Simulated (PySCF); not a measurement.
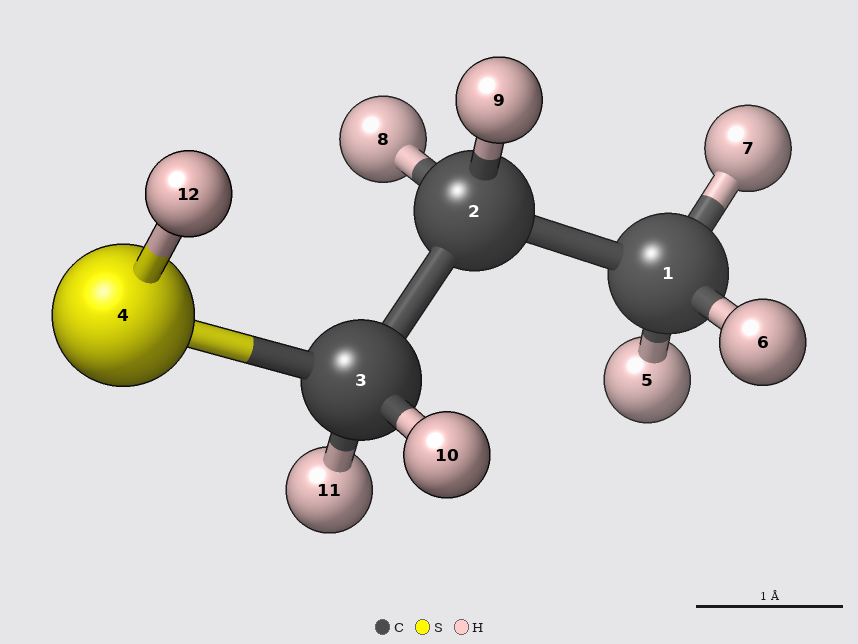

Atoms carry their numbers in the input. The computed structure is the end point of a PBE0-D3(BJ)/def2-SVP optimisation. No frequency run is at hand to confirm it as a minimum.

What are the angles C2–C1–H5, C2–C1–H6, C2–C1–H7, C1–C2–C3, C1–C2–H8, C1–C2–H9, C3–C2–H8, C3–C2–H9, C2–C3–S4, C2–C3–H10, C2–C3–H11, S4–C3–H10, S4–C3–H11, C3–S4–H12?

```tsv
angle	degrees
C2–C1–H5	111.3
C2–C1–H6	111.5
C2–C1–H7	111.3
C1–C2–C3	112.6
C1–C2–H8	110.5
C1–C2–H9	109.9
C3–C2–H8	108.8
C3–C2–H9	109.0
C2–C3–S4	114.6
C2–C3–H10	111.2
C2–C3–H11	110.4
S4–C3–H10	109.5
S4–C3–H11	104.2
C3–S4–H12	96.6
```

Run time: the PBE0-D3(BJ)/def2-SVP geometry optimisation behind this (12 atoms in its input) took 20 s of wall time on one thread (processor not recorded).
